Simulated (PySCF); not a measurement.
## NMR shielding calculation, with input and output: C$_{2}$H$_{7}$FSSi

- system: C$_{2}$H$_{7}$FSSi, SMILES FCC[SiH2]S
- method: GIAO B97-2/pcSseg-1 NMR shielding, non-relativistic, IEF-PCM benzene (PySCF 2.14.0)

The geometry comes from this level: GFN2-xTB. Figures and captions count atoms from 1; the log counts them from 0 in places.

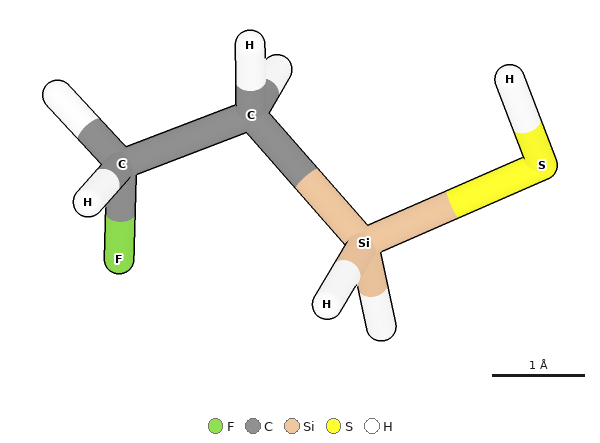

*The structure (stick view, seen at a tilt).*

**Input file**
```
{"job": {"xc": "B97-2", "basis": "pcSseg-1", "solvent": "benzene", "kind": "nmr", "pop": false}, "charge": 0, "multiplicity": 1}
F     -2.188314    -0.735817    -0.098553
C     -1.622514     0.512440     0.020342
C     -0.189364     0.491870    -0.475628
Si     0.807311    -0.888817     0.381130
S      2.854674    -0.777868    -0.277549
H     -2.253714     1.195083    -0.558891
H     -1.675251     0.772813     1.082252
H      0.242320     1.477196    -0.295469
H     -0.188579     0.334201    -1.555826
H      0.387568    -2.217198    -0.025034
H      0.790253    -0.679225     1.828656
H      3.036809     0.514635    -0.051458
```

The first line tells a small driver script what to run in PySCF; the rest is the geometry in Å.

Hardware: 1 CPU thread, shared host.

Run as:
```bash
OMP_NUM_THREADS=1 python <driver script> task.json out
```

**The program's output**
```
coarse grid: 10848 points
cycle   1  E = -867.8331526342  dE =  2.736e-01  |g| = 5.301e-01  |ddm| = 2.972e+00
cycle   2  E = -867.8083411892  dE =  2.481e-02  |g| = 6.937e-01  |ddm| = 9.278e-01
cycle   3  E = -867.8862674791  dE = -7.793e-02  |g| = 6.305e-02  |ddm| = 5.039e-01
cycle   4  E = -867.8869529671  dE = -6.855e-04  |g| = 2.585e-02  |ddm| = 7.063e-02
cycle   5  E = -867.8870898455  dE = -1.369e-04  |g| = 3.842e-03  |ddm| = 2.329e-02
cycle   6  E = -867.8870929422  dE = -3.097e-06  |g| = 1.817e-03  |ddm| = 5.358e-03
final grid: 95296 points
cycle   7  E = -867.9157693343  dE = -4.057e-05  |g| = 7.084e-03  |ddm| = 1.864e-02
cycle   8  E = -867.9157653947  dE =  3.940e-06  |g| = 8.495e-03  |ddm| = 9.945e-03
cycle   9  E = -867.9157761379  dE = -1.074e-05  |g| = 7.942e-04  |ddm| = 5.747e-03
cycle  10  E = -867.9157762076  dE = -6.968e-08  |g| = 2.901e-04  |ddm| = 6.015e-04
cycle  11  E = -867.9157762277  dE = -2.011e-08  |g| = 3.904e-05  |ddm| = 2.766e-04
cycle  12  E = -867.9157762279  dE = -2.678e-10  |g| = 1.490e-05  |ddm| = 3.673e-05
```

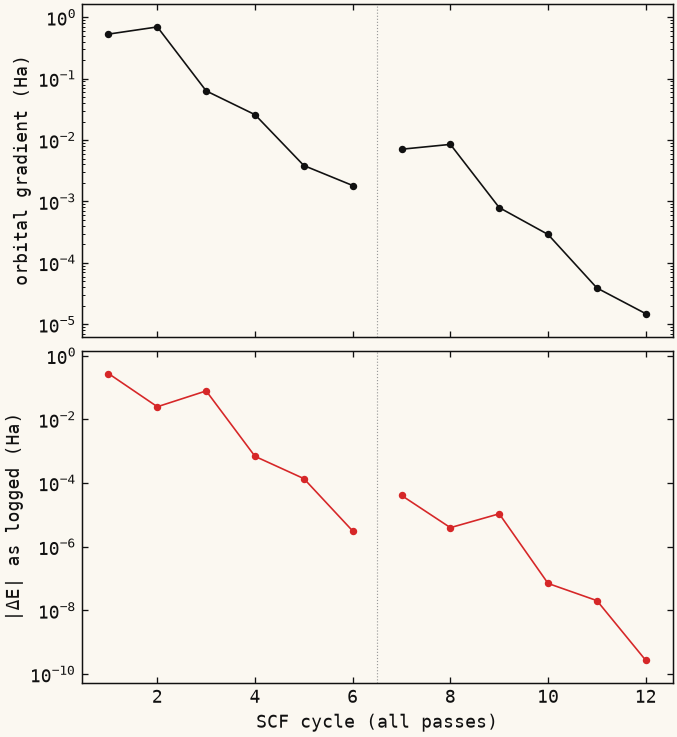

*Convergence of the self-consistent field: orbital gradient and size of the energy change against the SCF cycle. The dotted line marks the change from a coarse to the final integration grid.*

The first 6 cycles use a coarse grid, the final grid takes over at cycle 7, and the field converges after 12 cycles in all.

```
converged SCF energy = -867.9157762279

GIAO shielding tensors (ppm)
atom      isotropic    diamagn.    paramagn.     s11        s22        s33       span
  0 F      409.385     474.986     -65.602    375.101    396.146    456.906     81.805
  1 C      102.500     242.032    -139.532     62.598     84.815    160.088     97.489
  2 C      161.612     254.510     -92.898    139.972    160.437    184.428     44.457
  3 Si     381.608     879.311    -497.703    334.159    394.049    416.616     82.457
  4 S      763.201    1057.666    -294.465    676.316    706.218    907.068    230.752
  5 H       26.611      27.887      -1.276     21.808     26.824     31.202      9.393
  6 H       27.038      29.359      -2.321     22.781     27.340     30.993      8.211
  7 H       30.914      32.370      -1.455     26.623     30.046     36.074      9.451
  8 H       29.913      31.562      -1.648     25.969     29.384     34.387      8.418
  9 H       27.127      28.976      -1.849     22.937     26.447     31.999      9.062
 10 H       26.837      29.389      -2.551     22.317     26.125     32.069      9.752
 11 H       31.734      31.031       0.703     23.542     28.433     43.226     19.685
```

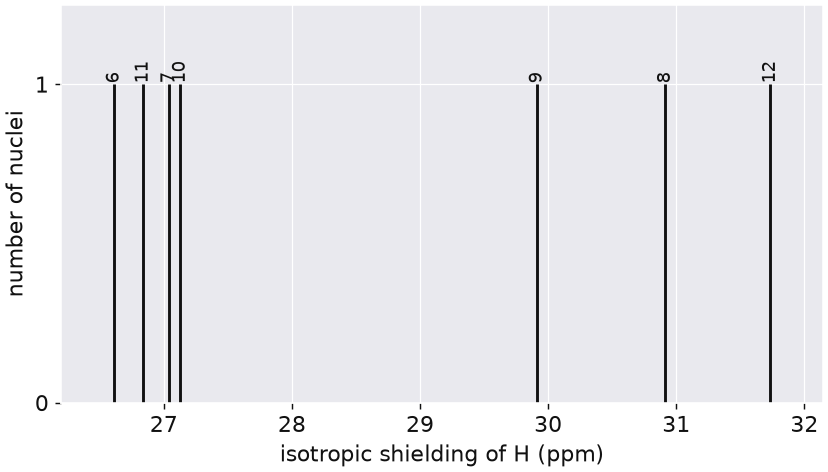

*Isotropic shieldings of the hydrogen nuclei in this fixed geometry, labelled by atom number; shielding grows to the right, so chemical shift grows to the left.*

The least shielded is H6 (26.6 ppm), the most shielded H12 (31.7 ppm).

**Summary**

```tsv
quantity	value
outcome	converged
total energy	−867.915776 hartree
HOMO	−7.06 eV
LUMO	0.56 eV
dipole moment	3.22 D
isotropic shielding, F	409.4 ppm
isotropic shielding, C	102.5 to 161.6 ppm
isotropic shielding, Si	381.6 ppm
isotropic shielding, S	763.2 ppm
isotropic shielding, H	26.6 to 31.7 ppm
wall time	8.6 s
peak memory	0.78 GiB
```

Hardware: one thread of Arm Neoverse V2. The machine was shared with other jobs.
